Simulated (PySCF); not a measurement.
Run report: GeSi₄NH₁₃, NMR shielding calculation

System: GeSi₄NH₁₃, SMILES [SiH3]N([SiH3])[SiH2][SiH2][GeH3].
Method: GIAO PBE0/aug-cc-pVDZ NMR shielding, non-relativistic, gas phase (PySCF 2.14.0).

The geometry comes from this level: PBE0-D3(BJ)/def2-SVP. Figures and captions count atoms from 1; the log counts them from 0 in places.

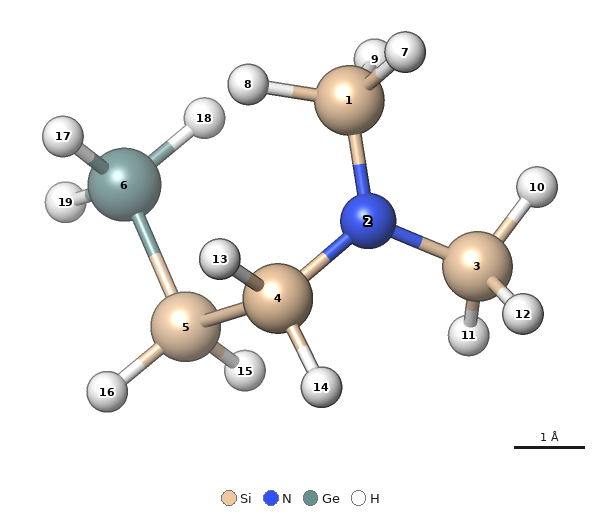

Fig. 1: The structure as given in the input (ball-and-stick view, seen at a tilt; atoms are numbered from 1 in the order of the input). Sticks mark near contacts. Bond lengths as drawn: Ge–H 1.54 Å, Ge–Si 2.38 Å, H–Si 1.49 to 1.50 Å, N–Si 1.75 to 1.76 Å and Si–Si 2.35 Å.

Input:
```
{"job": {"kind": "nmr", "xc": "PBE0", "basis": "aug-cc-pVDZ", "pop": true}, "charge": 0, "multiplicity": 1}
Si    -0.923041     1.502527    -1.170534
N     -1.278908    -0.007097    -0.351325
Si    -2.617336    -0.104811     0.779254
Si    -0.282597    -1.434137    -0.616457
Si     1.612871    -1.337843     0.764385
Ge     2.858000     0.650943     0.343803
H     -2.011734     1.883635    -2.122400
H      0.346325     1.310254    -1.935295
H     -0.747775     2.619693    -0.194345
H     -3.188821     1.268290     0.923865
H     -2.151852    -0.592490     2.114166
H     -3.682808    -1.032491     0.291329
H      0.124414    -1.522019    -2.053024
H     -1.109091    -2.636324    -0.275739
H      1.169537    -1.322155     2.195496
H      2.496651    -2.530347     0.559476
H      3.337496     0.685688    -1.119633
H      1.975159     1.888923     0.592578
H      4.087521     0.738041     1.267718
```

The first line tells a small driver script what to run in PySCF; the rest is the geometry in Å.

Run on 1 CPU thread, shared host.

Log:
```
coarse grid: 70320 points
cycle   1  E = -3296.6830460152  dE = -6.268e-01  |g| = 4.421e-01  |ddm| = 1.001e+01
cycle   2  E = -3296.6168052763  dE =  6.624e-02  |g| = 6.805e-01  |ddm| = 2.300e+00
cycle   3  E = -3296.7231623494  dE = -1.064e-01  |g| = 8.178e-02  |ddm| = 1.353e+00
cycle   4  E = -3296.7249161173  dE = -1.754e-03  |g| = 1.755e-02  |ddm| = 3.032e-01
cycle   5  E = -3296.7250153209  dE = -9.920e-05  |g| = 4.076e-03  |ddm| = 6.966e-02
cycle   6  E = -3296.7250219202  dE = -6.599e-06  |g| = 8.083e-04  |ddm| = 1.475e-02
final grid: 141576 points
cycle   7  E = -3296.7250145702  dE = -2.745e-07  |g| = 8.139e-04  |ddm| = 2.429e-02
cycle   8  E = -3296.7250145083  dE =  6.192e-08  |g| = 9.673e-04  |ddm| = 5.096e-03
cycle   9  E = -3296.7250147933  dE = -2.850e-07  |g| = 1.912e-04  |ddm| = 2.502e-03
cycle  10  E = -3296.7250148016  dE = -8.362e-09  |g| = 2.032e-05  |ddm| = 3.841e-04
cycle  11  E = -3296.7250148018  dE = -1.437e-10  |g| = 6.258e-06  |ddm| = 9.748e-05
```

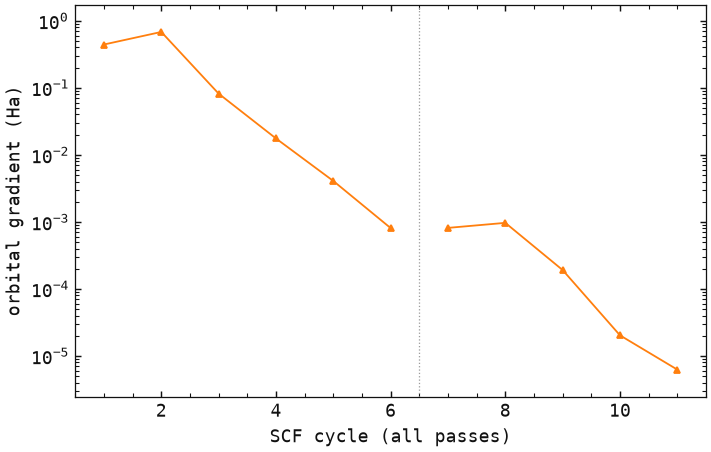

Fig. 2: Convergence of the self-consistent field: orbital gradient against the SCF cycle. The dotted line marks the change from a coarse to the final integration grid. The first 6 cycles use a coarse grid, the final grid takes over at cycle 7, and the field converges after 11 cycles in all.

```
converged SCF energy = -3296.7250148018

GIAO shielding tensors (ppm)
atom      isotropic    diamagn.    paramagn.     s11        s22        s33       span
  0 Si     450.195     899.955    -449.760    413.317    423.659    513.609    100.292
  1 N      291.954     281.887      10.067    283.474    292.504    299.884     16.411
  2 Si     454.947     896.477    -441.530    413.142    427.629    524.069    110.927
  3 Si     439.767     895.041    -455.273    390.495    418.410    510.396    119.901
  4 Si     511.446     896.485    -385.039    501.685    512.163    520.490     18.805
  5 Ge    1822.788    2765.243    -942.455   1804.303   1828.135   1835.925     31.621
  6 H       26.456      30.558      -4.102     22.581     24.276     32.512      9.932
  7 H       26.627      35.926      -9.299     22.910     27.135     29.836      6.925
  8 H       26.448      33.972      -7.524     23.406     24.809     31.129      7.723
  9 H       26.594      31.159      -4.565     22.870     25.176     31.736      8.866
 10 H       26.547      33.691      -7.144     22.439     25.685     31.516      9.078
 11 H       26.514      29.737      -3.223     22.863     24.308     32.371      9.508
 12 H       26.138      31.214      -5.076     22.646     24.788     30.979      8.333
 13 H       25.976      31.604      -5.628     21.981     25.138     30.808      8.827
 14 H       27.693      33.225      -5.532     24.276     25.685     33.118      8.842
 15 H       27.852      31.074      -3.222     23.848     25.371     34.337     10.489
 16 H       27.546      30.304      -2.758     21.251     22.832     38.555     17.303
 17 H       27.474      33.010      -5.536     20.739     23.843     37.839     17.100
 18 H       27.381      28.158      -0.777     20.975     21.714     39.454     18.480
```

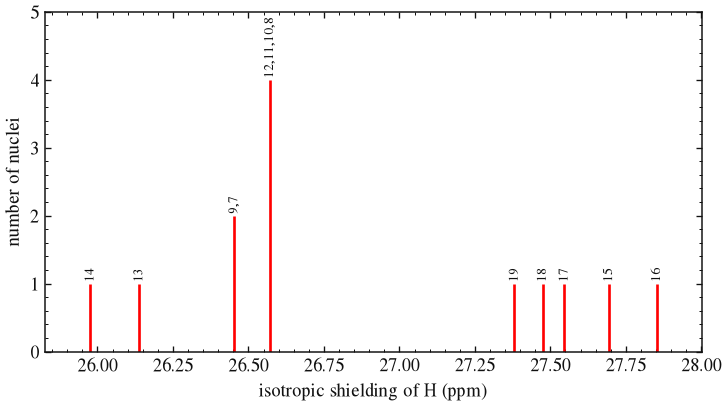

Fig. 3: Isotropic shieldings of the hydrogen nuclei in this fixed geometry, labelled by atom number; shielding grows to the right, so chemical shift grows to the left. The least shielded is H14 (26.0 ppm), the most shielded H16 (27.9 ppm).

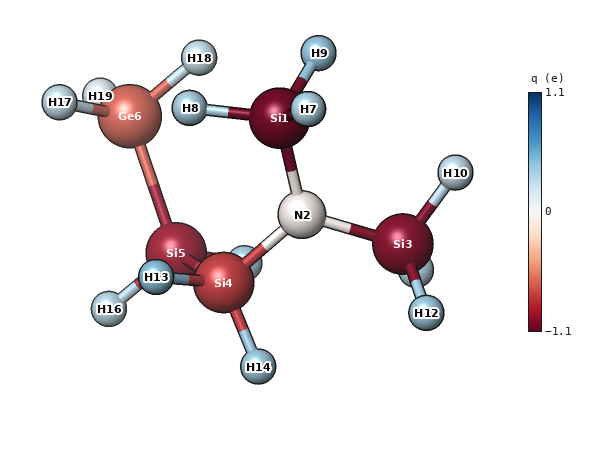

Fig. 4: Mulliken charges, as the colour of each atom (ball-and-stick view, seen at a tilt; atoms are numbered from 1 in the order of the input). By element: Si −1.07 to −0.79, N −0.05, Ge −0.67 and H +0.20 to +0.47 e.

Key numbers:

| quantity | value |
| --- | --- |
| outcome | converged |
| total energy | −3296.725015 hartree |
| HOMO | −7.17 eV |
| LUMO | −0.74 eV |
| dipole moment | 0.21 D |
| isotropic shielding, Si | 439.8 to 511.4 ppm |
| isotropic shielding, N | 292.0 ppm |
| isotropic shielding, Ge | 1822.8 ppm |
| isotropic shielding, H | 26.0 to 27.9 ppm |
| wall time | 65 s |
| peak memory | 1.2 GiB |

Notes:

Spin–orbit coupling is left out, which matters for the heavy atoms.
